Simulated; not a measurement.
# Layer-resolved density of states of B/Ir(111)

The density of states of B/Ir(111), projected onto the atoms of each layer (PBE, 6 × 6 k-points in the plane). Symbols along the top name the layers, the dashed line is the Fermi level. The brightest or darkest 1 % of values share one colour.

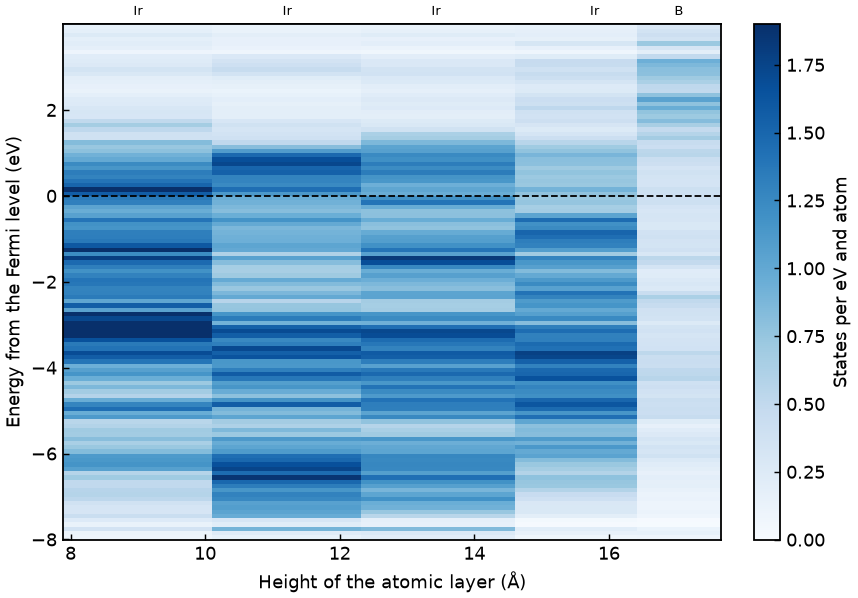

Within 1 eV of the Fermi level the Ir layer at 9.0 Å has the most states, 1.28 per eV and atom, and the B layer at 17.0 Å the fewest, 0.37. There is one B atom to 12.8 Å² of surface. B sits on the upper face alone, in fcc hollows; whether it would rather sit elsewhere isn't told here. The lower face is bare. Spin–orbit coupling is left out.

Unless a measurement is named, the values are calculated.

Run time: 5 min on 4 threads of Arm Neoverse V1, shared host (relaxation of atoms and DOS, PBE, BIr8, 18 atoms, k-mesh 6×6×1, cutoff 420 eV).
